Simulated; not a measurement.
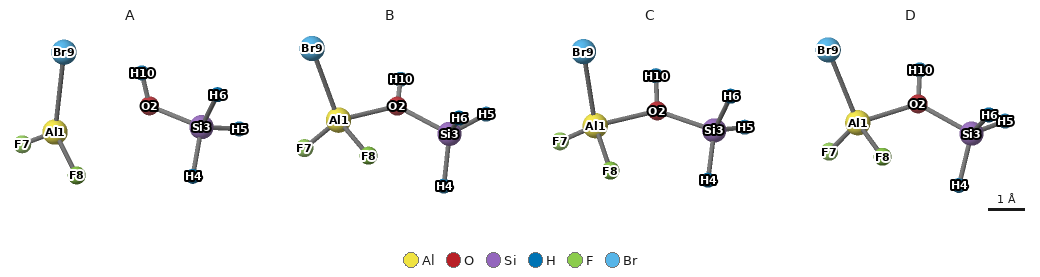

4 geometries from one relaxation of AlSiH4OBrF2, in shuffled order. A ball-and-stick model, seen face on.

The run was meant to prepare an end point of a later path (reaction) calculation, from a guessed geometry; whether the relaxed structure still is that end point isn't judged here.

These are results of RKS PBE0-D4/def2-SVP, not measurements. Set-up: no spin polarisation; force threshold 0.03 eV/Å; at most 50 steps.

### Put them in the order of the run, from the start to the converged end.

A, C, D, B. They are steps 0, 4, 9, 21, at +1.245 eV, +0.157 eV, +0.037 eV relative to the last. F8 moves most after the best rigid fit: 1.05 Å. By element the largest moves are F 1.05 Å, H 0.93 Å, Al 0.74 Å, Si 0.41 Å, O 0.39 Å, Br 0.35 Å. Some distances before and after: Al1–O2 2.955 → 1.904 Å, Al1–Si3 4.120 → 3.136 Å, Al1–Br9 2.363 → 2.257 Å, O2–Si3 1.692 → 1.752 Å. New bonds form, among them: Al1–O2 (2.95 → 1.90 Å). Bond angles that change, for instance: O2–Si3–H5 110.6° → 101.5°, H4–Si3–H6 110.6° → 115.3°, F7–Al1–F8 120.6° → 115.9°. Among other motions, groups turn about O2–Si3 by about 90°. After 21 geometry steps the energy has fallen by 1.245 eV. The largest force component goes from 1.3 to 0.011 eV/Å.

Limits of the set-up: the start holds two separate molecules, 2.8 Å apart at their closest, whose relative position is a soft coordinate.

Cost: the PBE0-D4/def2-SVP relaxation behind this (10 atoms in its input) took 55 s of wall time on 4 threads of Arm Neoverse V2, with a peak memory of 0.37 GiB. The command was `dft run input.yaml --threads 4 --pin off --max-ram 5120MiB --backend cpu --events-out ev --progress --plain --runs-dir out`. The host was shared with other jobs. The program was a development build.
